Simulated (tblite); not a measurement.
**Run report: C$_{3}$H$_{2}$AlFN (charge +1), geometry relaxation**

C$_{3}$H$_{2}$AlFN, charge +1, computed with GFN2-xTB geometry optimisation, gas phase (tblite 0.8.0).

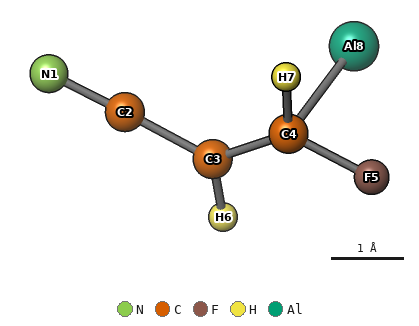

**Figure 1.** The starting structure (ball-and-stick view, seen at a tilt; atoms are numbered from 1 in the order of the input). Sticks mark near contacts.

**The input**
```
{"job": {"kind": "relax", "xc": "GFN2-xTB", "basis": "xTB"}, "charge": 1, "multiplicity": 1}
N      2.549100    -0.353900    -0.043500
C      1.423200     0.030500    -0.032400
C      0.110300     0.484100     0.020500
C     -0.942500    -0.342300    -0.040100
F     -2.184200     0.070400     0.004800
H     -0.095600     1.568200     0.054300
H     -0.850900    -1.440900    -0.075400
Al    -1.307900    -0.246500    -2.013300
```

The first line tells a small driver script what to run in tblite; the rest is the geometry in Å.

Run on 1 CPU thread, shared host.

Run as:
```bash
OMP_NUM_THREADS=1 python <driver script> task.json out
```

**Log**
```
step      E/eV     max force
  0    -422.70702    5.347
  1    -422.18958   18.552
  2    -423.02656    1.727
  3    -423.10102    1.465
  4    -423.27323    1.604
  5    -423.34121    1.179
  6    -423.38853    0.523
  7    -423.41791    0.585
  8    -423.46431    1.028
  9    -423.52177    1.135
 10    -423.57902    0.673
 11    -423.62527    0.665
 12    -423.65078    0.704
 13    -423.67859    0.451
 14    -423.70625    0.345
 15    -423.72262    0.435
 16    -423.74453    0.472
 17    -423.77124    0.364
 18    -423.80792    0.449
 19    -423.84413    0.611
 20    -423.87626    0.750
 21    -423.93352    0.568
 22    -423.97359    0.546
 23    -423.97752    0.750
 24    -424.01200    0.616
 25    -424.03610    0.446
 26    -424.09982    0.886
 27    -424.13095    0.848
 28    -424.16662    0.753
 29    -424.19896    0.851
 30    -424.22741    0.764
 31    -424.24206    0.611
 32    -424.24530    0.759
 33    -424.24318    1.417
 34    -424.25624    0.242
 35    -424.25956    0.220
 36    -424.26814    0.120
 37    -424.26930    0.101
 38    -424.27053    0.094
 39    -424.27152    0.087
 40    -424.27225    0.081
 41    -424.27271    0.068
 42    -424.27311    0.059
 43    -424.27360    0.071
 44    -424.27416    0.052
 45    -424.27457    0.048
 46    -424.27482    0.043
 47    -424.27502    0.056
 48    -424.27526    0.074
 49    -424.27550    0.052
 50    -424.27568    0.039
 51    -424.27580    0.034
 52    -424.27589    0.028
 53    -424.27597    0.030
 54    -424.27602    0.023
 55    -424.27607    0.021
 56    -424.27612    0.026
 57    -424.27621    0.032
 58    -424.27634    0.032
 59    -424.27647    0.032
 60    -424.27657    0.018
 61    -424.27661    0.016
 62    -424.27664    0.020
 63    -424.27669    0.028
 64    -424.27678    0.039
 65    -424.27688    0.036
 66    -424.27694    0.018
 67    -424.27696    0.014
 68    -424.27696    0.014
 69    -424.27697    0.013
 70    -424.27697    0.011
 71    -424.27698    0.006
```

**Trajectory as extended XYZ (Å, eV, eV/Å), 26 of the 72 frames kept, from step=0 to step=71**
```
8
Properties=species:S:1:pos:R:3:forces:R:3 step=0 energy=-422.70702
N     2.5491   -0.3539   -0.0435   -4.5500   1.5640  -0.0330
C     1.4232    0.0305   -0.0324    5.0850  -1.6370   0.2260
C     0.1103    0.4841    0.0205    0.0620   1.3700   0.2330
C    -0.9425   -0.3423   -0.0401    1.4980  -1.5690   1.1390
F    -2.1842    0.0704    0.0048   -1.4600   0.5780  -0.1230
H    -0.0956    1.5682    0.0543    0.3820  -0.2300   0.2910
H    -0.8509   -1.4409   -0.0754   -0.0370  -0.1560   0.5860
Al   -1.3079   -0.2465   -2.0133   -0.9800   0.0810  -2.3190
8
Properties=species:S:1:pos:R:3:forces:R:3 step=3 energy=-423.10102
N     2.5314   -0.3481   -0.0464   -0.5810   0.2010  -0.0500
C     1.4465    0.0288   -0.0219    0.7110  -0.0540   0.2410
C     0.1176    0.5020    0.0279    0.0920   0.1100   0.1940
C    -0.9106   -0.3644   -0.0078   -0.0310  -0.1570   0.2850
F    -2.2052    0.0788   -0.0034    0.3490  -0.0970  -0.3050
H    -0.0843    1.5703    0.0648    0.2490   0.1100   0.2490
H    -0.8508   -1.4548   -0.0533    0.0390  -0.2070   0.5910
Al   -1.3431   -0.2430   -2.0851   -0.8280   0.0940  -1.2050
8
Properties=species:S:1:pos:R:3:forces:R:3 step=6 energy=-423.38853
N     2.5316   -0.3473   -0.0605    0.2670   0.0170   0.0280
C     1.4686    0.0580    0.0333   -0.1080  -0.0590   0.1060
C     0.1283    0.5063    0.0662   -0.0180  -0.0470   0.1170
C    -0.8750   -0.3893    0.0458    0.1150  -0.0170  -0.5100
F    -2.1616    0.0649   -0.0713   -0.0310  -0.0850  -0.4460
H    -0.0357    1.5887    0.1154   -0.0090  -0.2750   0.0340
H    -0.8397   -1.4906    0.0708    0.1510   0.3490   0.3230
Al   -1.5149   -0.2210   -2.3247   -0.3680   0.1170   0.3480
8
Properties=species:S:1:pos:R:3:forces:R:3 step=9 energy=-423.52177
N     2.5605   -0.3321   -0.0605   -0.7760   0.4050   0.2430
C     1.4891    0.0571    0.0957    1.0060  -0.5260  -0.0200
C     0.1475    0.4911    0.1175    0.1920  -0.0770  -0.0690
C    -0.8352   -0.4032   -0.0147   -0.0010   0.0060   0.0470
F    -2.1328    0.0358   -0.2243   -0.1560   0.0280  -0.5800
H    -0.0044    1.5592    0.1586   -0.1160   0.2240  -0.1420
H    -0.7983   -1.4591    0.2282    0.0670  -0.1290  -0.1710
Al   -1.7247   -0.1792   -2.4255   -0.2160   0.0690   0.6920
8
Properties=species:S:1:pos:R:3:forces:R:3 step=11 energy=-423.62527
N     2.5868   -0.3113   -0.0380    0.1210  -0.0160   0.1110
C     1.5068    0.0248    0.1209   -0.0830   0.0800   0.2230
C     0.1645    0.4713    0.1329   -0.0140   0.1190  -0.2730
C    -0.8174   -0.4062   -0.0960    0.2210  -0.1110   0.4230
F    -2.1393    0.0205   -0.3577    0.0190   0.1360  -0.2800
H    -0.0102    1.5363    0.1571    0.1150   0.3050  -0.1770
H    -0.7661   -1.4148    0.2804   -0.1520  -0.5110  -0.3970
Al   -1.8236   -0.1510   -2.3246   -0.2270  -0.0030   0.3710
8
Properties=species:S:1:pos:R:3:forces:R:3 step=14 energy=-423.70625
N     2.5909   -0.3072   -0.0152    0.0940  -0.0450   0.1650
C     1.5085    0.0246    0.1364   -0.0540   0.2300   0.0620
C     0.1684    0.4867    0.1007   -0.0740  -0.1020   0.1290
C    -0.8039   -0.4132   -0.0649   -0.0300  -0.0410   0.0920
F    -2.1440    0.0382   -0.3832    0.3020  -0.0600   0.1250
H    -0.0052    1.5636    0.1212    0.1260  -0.1270  -0.2070
H    -0.7830   -1.4694    0.2101   -0.0360   0.1380  -0.2550
Al   -1.8301   -0.1537   -2.2301   -0.3270   0.0060  -0.1110
8
Properties=species:S:1:pos:R:3:forces:R:3 step=17 energy=-423.77124
N     2.6070   -0.2952    0.0326   -0.0410   0.1250   0.2720
C     1.5343    0.0598    0.2071    0.1380  -0.2020  -0.0740
C     0.1812    0.4804    0.1264    0.1810  -0.0350   0.0970
C    -0.7658   -0.4360   -0.0189   -0.0780   0.1830   0.0090
F    -2.0737    0.0250   -0.4796    0.0530  -0.1420   0.2720
H     0.0474    1.5643    0.0903   -0.1350  -0.2530  -0.2250
H    -0.7816   -1.5008    0.2159    0.0770   0.2780  -0.2160
Al   -2.0474   -0.1278   -2.2988   -0.1950   0.0460  -0.1360
8
Properties=species:S:1:pos:R:3:forces:R:3 step=20 energy=-423.87626
N     2.6685   -0.2486    0.1885    0.4770   0.0910   0.2780
C     1.6014    0.1069    0.3706   -0.1830  -0.5240   0.0580
C     0.2397    0.4518    0.2111    0.4150   0.4790  -0.2230
C    -0.6868   -0.4588    0.0423   -0.4510   0.4010  -0.4450
F    -1.8993   -0.0367   -0.7142   -0.0060  -0.2010  -0.1430
H     0.1472    1.5120   -0.0121   -0.3510  -0.0600  -0.0620
H    -0.7522   -1.5075    0.2274    0.0990  -0.2810   0.0940
Al   -2.6169   -0.0494   -2.4386    0.0000   0.0950   0.4430
8
Properties=species:S:1:pos:R:3:forces:R:3 step=23 energy=-423.97752
N     2.7560   -0.1905    0.3683   -0.3060   0.0480   0.4000
C     1.6470    0.0659    0.4823   -0.0690   0.0810  -0.1870
C     0.2973    0.4437    0.2112    0.0810  -0.0080  -0.6270
C    -0.6533   -0.4381   -0.0091    0.0130  -0.5880  -0.4650
F    -1.7893   -0.0886   -0.9146   -0.0690   0.1140   0.2690
H     0.1695    1.4631   -0.1426    0.1260   0.1020   0.1960
H    -0.7197   -1.5051    0.1615    0.0650   0.2070   0.1530
Al   -3.0060    0.0193   -2.2820    0.1590   0.0440   0.2620
8
Properties=species:S:1:pos:R:3:forces:R:3 step=26 energy=-424.09982
N     2.7599   -0.1714    0.4894   -0.8360  -0.0040   0.2930
C     1.6306    0.0346    0.4572    0.5690   0.3530  -0.3010
C     0.3111    0.4294    0.0802    0.3170   0.0850   0.1430
C    -0.6324   -0.4660   -0.1047    0.2380   0.0290  -0.0750
F    -1.7851   -0.0817   -0.8731   -0.5120   0.0420  -0.0340
H     0.1574    1.4842   -0.1647    0.2430  -0.2730  -0.0260
H    -0.6973   -1.5049    0.1351    0.1250  -0.3260   0.0480
Al   -3.0427    0.0455   -2.1445   -0.1430   0.0940  -0.0490
8
Properties=species:S:1:pos:R:3:forces:R:3 step=28 energy=-424.16662
N     2.7538   -0.1563    0.6312   -0.6640   0.0110   0.1460
C     1.6390    0.0515    0.4596    0.7210   0.1720  -0.1350
C     0.3465    0.4176    0.0002    0.0340   0.0570   0.3470
C    -0.5815   -0.4958   -0.1750   -0.1730   0.1480  -0.0960
F    -1.7796   -0.0845   -0.9086   -0.3630  -0.1620  -0.0150
H     0.1872    1.4778   -0.2048    0.1820  -0.2620  -0.2060
H    -0.6679   -1.5284    0.1187    0.1490  -0.0200  -0.1800
Al   -3.1960    0.0877   -2.0463    0.1150   0.0560   0.1390
8
Properties=species:S:1:pos:R:3:forces:R:3 step=31 energy=-424.24206
N     2.7289   -0.1543    0.8155   -0.5470   0.2210  -0.1590
C     1.6723    0.1015    0.4528    0.3790  -0.3540   0.2270
C     0.3818    0.4063   -0.0580   -0.0910  -0.0970  -0.0220
C    -0.5515   -0.5044   -0.2403   -0.0480  -0.0200  -0.0380
F    -1.8027   -0.1006   -0.9162    0.0420  -0.0540   0.1020
H     0.2309    1.4449   -0.3191    0.0240   0.1160  -0.1190
H    -0.6287   -1.5561   -0.0025    0.1800   0.1430  -0.0490
Al   -3.3295    0.1324   -1.8573    0.0620   0.0450   0.0580
8
Properties=species:S:1:pos:R:3:forces:R:3 step=34 energy=-424.25624
N     2.7177   -0.1463    0.8564   -0.1760   0.0950  -0.0440
C     1.6734    0.0918    0.4589   -0.2010  -0.1310  -0.0330
C     0.3874    0.4015   -0.0802    0.0670   0.0280  -0.0130
C    -0.5490   -0.5042   -0.2664    0.0970   0.0340   0.0410
F    -1.8058   -0.1081   -0.9058    0.0080   0.0090   0.0180
H     0.2373    1.4408   -0.3569    0.0820  -0.0030  -0.0110
H    -0.6066   -1.5530   -0.0402    0.1390  -0.0860   0.0330
Al   -3.3528    0.1470   -1.7909   -0.0150   0.0540   0.0100
8
Properties=species:S:1:pos:R:3:forces:R:3 step=37 energy=-424.26930
N     2.6781   -0.1290    0.9217   -0.0260  -0.0150   0.0070
C     1.6548    0.0768    0.4596    0.0230   0.0210  -0.0510
C     0.4016    0.3991   -0.1269   -0.0850   0.0170   0.0060
C    -0.5282   -0.5127   -0.3039   -0.0870  -0.0200   0.0480
F    -1.8122   -0.1156   -0.8915    0.0470  -0.0570  -0.0600
H     0.2640    1.4386   -0.4048    0.0450   0.0110   0.0100
H    -0.5578   -1.5658   -0.0809    0.0650   0.0010   0.0150
Al   -3.3989    0.1782   -1.6984    0.0180   0.0410   0.0250
8
Properties=species:S:1:pos:R:3:forces:R:3 step=40 energy=-424.27225
N     2.6648   -0.1271    0.9324    0.0680  -0.0370   0.0110
C     1.6492    0.0759    0.4540   -0.0760   0.0280   0.0030
C     0.3951    0.3997   -0.1303    0.0200   0.0120  -0.0350
C    -0.5330   -0.5146   -0.3046    0.0240   0.0080   0.0040
F    -1.8099   -0.1273   -0.9021    0.0060  -0.0690  -0.0220
H     0.2776    1.4392   -0.4139   -0.0360   0.0260   0.0070
H    -0.5350   -1.5684   -0.0839   -0.0190  -0.0040   0.0200
Al   -3.4071    0.1923   -1.6767    0.0120   0.0360   0.0110
8
Properties=species:S:1:pos:R:3:forces:R:3 step=43 energy=-424.27360
N     2.6665   -0.1297    0.9248   -0.0580  -0.0160  -0.0370
C     1.6463    0.0750    0.4544    0.0280   0.0290   0.0430
C     0.3926    0.4020   -0.1309    0.0140   0.0160   0.0190
C    -0.5335   -0.5151   -0.3026    0.0380  -0.0130  -0.0150
F    -1.8055   -0.1413   -0.9180   -0.0050  -0.0370   0.0210
H     0.2735    1.4445   -0.4057   -0.0240  -0.0130  -0.0290
H    -0.5331   -1.5666   -0.0681   -0.0140   0.0080  -0.0100
Al   -3.4052    0.2007   -1.6790    0.0200   0.0270   0.0060
8
Properties=species:S:1:pos:R:3:forces:R:3 step=45 energy=-424.27457
N     2.6593   -0.1331    0.9314   -0.0140  -0.0110  -0.0110
C     1.6436    0.0788    0.4558    0.0050   0.0220   0.0060
C     0.3940    0.4048   -0.1385   -0.0330   0.0100   0.0340
C    -0.5282   -0.5169   -0.3080    0.0130  -0.0320  -0.0160
F    -1.8055   -0.1580   -0.9218    0.0250   0.0180   0.0250
H     0.2712    1.4467   -0.4134   -0.0170  -0.0170  -0.0350
H    -0.5268   -1.5673   -0.0702    0.0180  -0.0100   0.0020
Al   -3.4061    0.2146   -1.6604    0.0040   0.0200  -0.0060
8
Properties=species:S:1:pos:R:3:forces:R:3 step=48 energy=-424.27526
N     2.6507   -0.1369    0.9367    0.0710  -0.0090   0.0200
C     1.6406    0.0845    0.4550   -0.0540   0.0040  -0.0100
C     0.3912    0.4074   -0.1403   -0.0050  -0.0100  -0.0060
C    -0.5238   -0.5210   -0.3120   -0.0020  -0.0030   0.0090
F    -1.8041   -0.1663   -0.9168    0.0000   0.0270  -0.0090
H     0.2683    1.4463   -0.4246   -0.0360  -0.0020  -0.0130
H    -0.5184   -1.5708   -0.0741    0.0270  -0.0240   0.0150
Al   -3.4030    0.2264   -1.6489   -0.0010   0.0160  -0.0060
8
Properties=species:S:1:pos:R:3:forces:R:3 step=51 energy=-424.27580
N     2.6532   -0.1403    0.9268   -0.0090   0.0150  -0.0070
C     1.6382    0.0869    0.4564    0.0140   0.0030   0.0140
C     0.3862    0.4093   -0.1341    0.0210  -0.0190  -0.0190
C    -0.5231   -0.5245   -0.3082   -0.0100   0.0050   0.0220
F    -1.7996   -0.1685   -0.9195   -0.0220  -0.0020  -0.0050
H     0.2556    1.4461   -0.4247   -0.0120  -0.0200   0.0060
H    -0.5151   -1.5735   -0.0633    0.0120   0.0030  -0.0070
Al   -3.3938    0.2341   -1.6585    0.0060   0.0140  -0.0040
8
Properties=species:S:1:pos:R:3:forces:R:3 step=54 energy=-424.27602
N     2.6532   -0.1395    0.9265   -0.0100   0.0190   0.0010
C     1.6377    0.0883    0.4577    0.0220  -0.0040  -0.0070
C     0.3866    0.4077   -0.1361   -0.0090  -0.0050   0.0040
C    -0.5239   -0.5254   -0.3057   -0.0020  -0.0080  -0.0020
F    -1.8006   -0.1702   -0.9192    0.0060  -0.0110   0.0130
H     0.2506    1.4434   -0.4269    0.0050  -0.0010   0.0030
H    -0.5106   -1.5748   -0.0634   -0.0090  -0.0040  -0.0030
Al   -3.3914    0.2401   -1.6580   -0.0030   0.0140  -0.0080
8
Properties=species:S:1:pos:R:3:forces:R:3 step=57 energy=-424.27621
N     2.6519   -0.1366    0.9269    0.0230   0.0200   0.0110
C     1.6378    0.0912    0.4555   -0.0040  -0.0230  -0.0140
C     0.3855    0.4056   -0.1376   -0.0040   0.0040   0.0130
C    -0.5249   -0.5284   -0.3035    0.0130  -0.0010  -0.0040
F    -1.8022   -0.1736   -0.9122   -0.0140  -0.0060  -0.0080
H     0.2474    1.4407   -0.4278   -0.0030   0.0130  -0.0030
H    -0.5078   -1.5778   -0.0635   -0.0140  -0.0170   0.0050
Al   -3.3862    0.2484   -1.6628    0.0040   0.0090   0.0000
8
Properties=species:S:1:pos:R:3:forces:R:3 step=60 energy=-424.27657
N     2.6573   -0.1260    0.9192    0.0020   0.0120  -0.0070
C     1.6393    0.0912    0.4508   -0.0080   0.0010   0.0080
C     0.3816    0.4019   -0.1341    0.0040  -0.0020   0.0070
C    -0.5271   -0.5344   -0.2967    0.0030  -0.0040  -0.0040
F    -1.8063   -0.1812   -0.9039   -0.0100   0.0060  -0.0140
H     0.2383    1.4376   -0.4225    0.0040  -0.0090  -0.0020
H    -0.5095   -1.5839   -0.0557   -0.0080  -0.0060   0.0000
Al   -3.3720    0.2643   -1.6822    0.0130   0.0010   0.0120
8
Properties=species:S:1:pos:R:3:forces:R:3 step=62 energy=-424.27664
N     2.6585   -0.1234    0.9189   -0.0040   0.0070  -0.0080
C     1.6393    0.0902    0.4514   -0.0070   0.0170   0.0080
C     0.3815    0.4014   -0.1333   -0.0020  -0.0080  -0.0020
C    -0.5269   -0.5350   -0.2969   -0.0080  -0.0090  -0.0080
F    -1.8069   -0.1822   -0.9058    0.0150   0.0040   0.0010
H     0.2377    1.4368   -0.4232    0.0100  -0.0130   0.0050
H    -0.5099   -1.5848   -0.0559   -0.0080   0.0000  -0.0010
Al   -3.3718    0.2666   -1.6803    0.0040   0.0020   0.0070
8
Properties=species:S:1:pos:R:3:forces:R:3 step=65 energy=-424.27688
N     2.6609   -0.1094    0.9202   -0.0070   0.0000   0.0010
C     1.6385    0.0926    0.4545    0.0030   0.0130  -0.0050
C     0.3806    0.3953   -0.1334   -0.0050  -0.0100  -0.0110
C    -0.5265   -0.5418   -0.2995   -0.0120  -0.0040  -0.0070
F    -1.8059   -0.1861   -0.9102    0.0340   0.0000   0.0120
H     0.2366    1.4291   -0.4281    0.0010   0.0000   0.0100
H    -0.5117   -1.5917   -0.0599   -0.0070  -0.0010   0.0040
Al   -3.3709    0.2816   -1.6687   -0.0080   0.0030  -0.0030
8
Properties=species:S:1:pos:R:3:forces:R:3 step=68 energy=-424.27696
N     2.6621   -0.1045    0.9189   -0.0120   0.0030   0.0000
C     1.6386    0.0945    0.4543    0.0120  -0.0050  -0.0040
C     0.3799    0.3925   -0.1336    0.0020   0.0000   0.0010
C    -0.5273   -0.5448   -0.2995    0.0020   0.0010   0.0020
F    -1.8046   -0.1870   -0.9095    0.0020   0.0020  -0.0030
H     0.2351    1.4267   -0.4268   -0.0060   0.0000   0.0010
H    -0.5139   -1.5945   -0.0587   -0.0020   0.0000   0.0010
Al   -3.3684    0.2867   -1.6702    0.0010   0.0000   0.0020
8
Properties=species:S:1:pos:R:3:forces:R:3 step=71 energy=-424.27698
N     2.6616   -0.1043    0.9206   -0.0050   0.0020  -0.0020
C     1.6393    0.0944    0.4533    0.0040  -0.0020   0.0010
C     0.3805    0.3922   -0.1348    0.0000   0.0010   0.0020
C    -0.5267   -0.5451   -0.3002    0.0020   0.0000   0.0010
F    -1.8037   -0.1864   -0.9101   -0.0030   0.0010  -0.0020
H     0.2341    1.4264   -0.4271    0.0000  -0.0020  -0.0010
H    -0.5143   -1.5948   -0.0591    0.0000   0.0010  -0.0010
Al   -3.3693    0.2871   -1.6676    0.0020   0.0000   0.0010
```

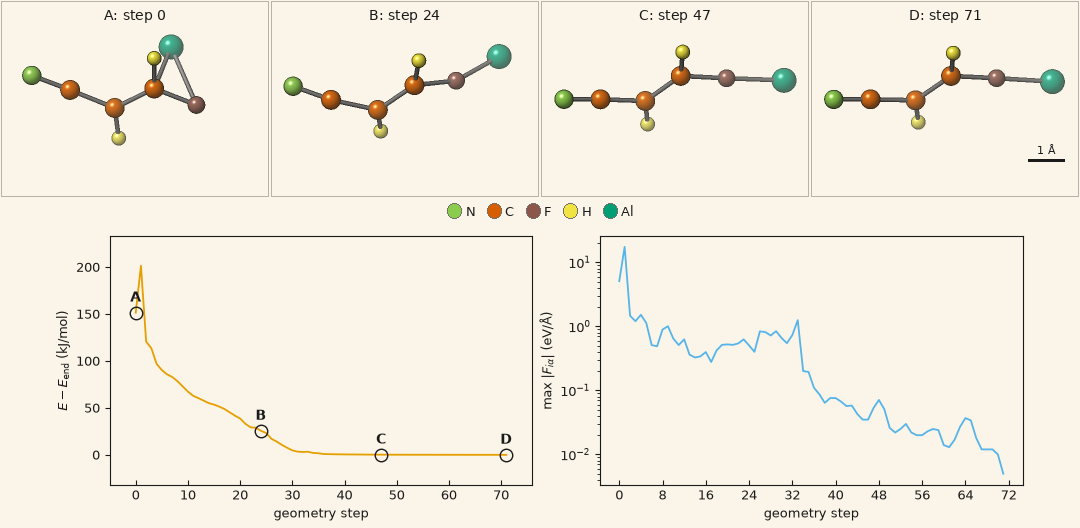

**Figure 2.** Frames of the relaxation (ball-and-stick view, seen at a tilt) above the curves, on which the letters mark them (steps are counted from 0).

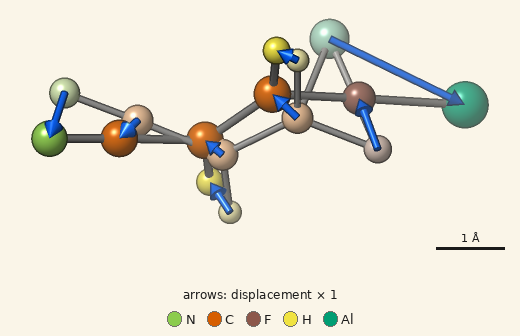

**Figure 3.** Start (faint) and end (solid) with the displacements as blue arrows, at true length (ball-and-stick view, seen at a tilt). The two geometries are laid on each other by the best rigid fit. The largest move after the best rigid fit is that of Al8, 2.25 Å. By element the largest moves are Al 2.25 Å, F 0.95 Å, N 0.88 Å, H 0.60 Å, C 0.52 Å. Among the contacts that change: C4–Al8 2.009 → 3.262 Å, F5–Al8 2.223 → 1.803 Å, C4–F5 1.309 → 1.460 Å, N1–C2 1.190 → 1.141 Å. Bonds break: C4–Al8 (2.01 → 3.26 Å). Among the angles that change: C4–F5–Al8 63.3° → 179.0°, C3–C4–H7 123.4° → 131.2°, C4–C3–H6 117.4° → 123.6°. After 71 geometry steps the energy has fallen by 151.5 kJ/mol. Largest force component: 5.1 eV/Å at the start, 0.005 eV/Å at the end. (Atoms are counted from 1 in the order of the input.)

**Key numbers**

- outcome: converged
- total energy: −424.2770 eV
- peak memory: 0.49 GiB

Run time: the GFN2-xTB geometry optimisation behind this (8 atoms in its input) took 0.25 s of wall time on one thread of Arm Neoverse V2. The machine was shared with other jobs, which can slow a run.
